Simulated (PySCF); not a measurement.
## Electronic structure of B₃H₆N₃O₂Si in real space

```
atom    x (Å)    y (Å)    z (Å)
   N   0.0277  -1.2716  -0.1932
   B  -1.3627  -1.5717  -0.1139
   N  -2.2613  -0.4831   0.0989
   B  -1.8157   0.8663   0.2346
   N  -0.4147   1.1091   0.1484
   B   0.5357   0.0610  -0.0702
   O   1.8868   0.3238  -0.1378
  Si   3.1607   0.7101  -1.1522
   O   4.3831   0.8532  -0.0346
   H   0.6857  -2.0254  -0.3422
   H  -1.7649  -2.7073  -0.2224
   H  -3.2520  -0.6757   0.1578
   H  -2.5970   1.7715   0.4168
   H  -0.0732   2.0566   0.2429
   H   4.1478   0.7005   0.8907
```

Geometry: PBE0-D3(BJ)/def2-SVP.

Computed with PBE0/pcSseg-1, SCF density, gas phase, non-relativistic in PySCF.

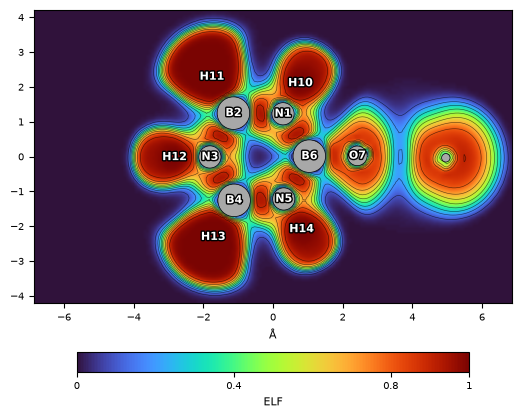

Figure 1. Electron localisation function on the plane of atoms B6, N1 and H10. Grey discs cover the atomic cores.

Interpret the plot.

Answer. The plane passes through N, B, O and H nuclei. B–O (1.38 Å): the ELF peaks at about 0.90 between the atoms, as expected for a short, strongly polar bond. B–N (1.42 Å): the ELF peaks at about 0.95 between the atoms (a short, strongly polar bond). N–H (1.01 Å): the ELF climbs to about 1 towards the hydrogen, as it does in any bond to H (a covalent bond by its length). B–H (1.21 Å): the ELF climbs to about 1 towards the hydrogen (an ordinary covalent bond to hydrogen). The ELF also peaks beside O7 and O9, away from the bonds: lone-pair regions.

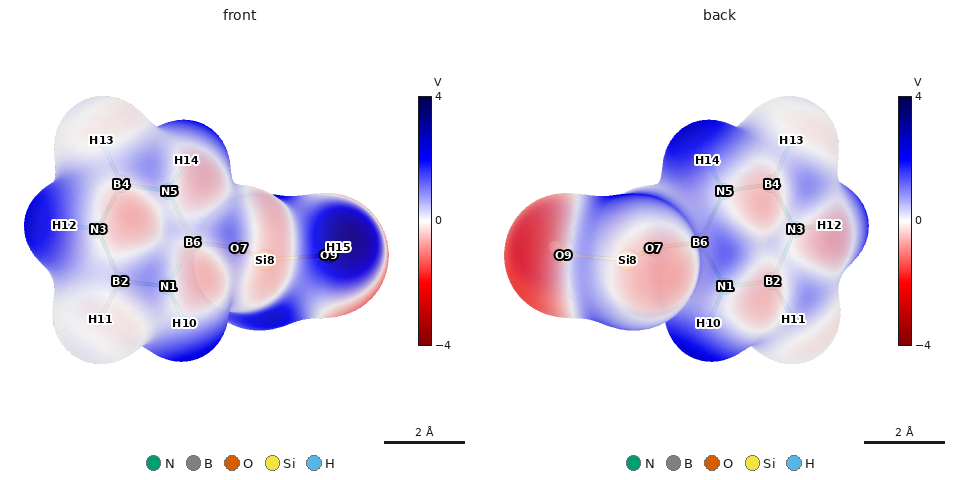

Figure 2. The molecular electrostatic potential painted on the density surface at 0.004 e/bohr³, seen from the front and from behind; red is negative and blue positive.

Which sites attract a positive test charge, and which a negative one?

Answer. A positive charge is drawn to the negative regions and a negative charge to the positive ones. The most negative region (about −1.6 V) lies over O9, the most positive (about +3.0 V) over H15. O9 is a likely acceptor of a hydrogen bond.

What dipole moment does the calculation give?

Answer. Its dipole moment is 1.41 D.

Run time: the PBE0/pcSseg-1 NMR shielding run behind this (15 atoms in its input) needed 34 s (wall time) on one thread of Arm Neoverse V1, with a peak memory of 0.9 GiB. The host was shared with other jobs, which can slow a run.
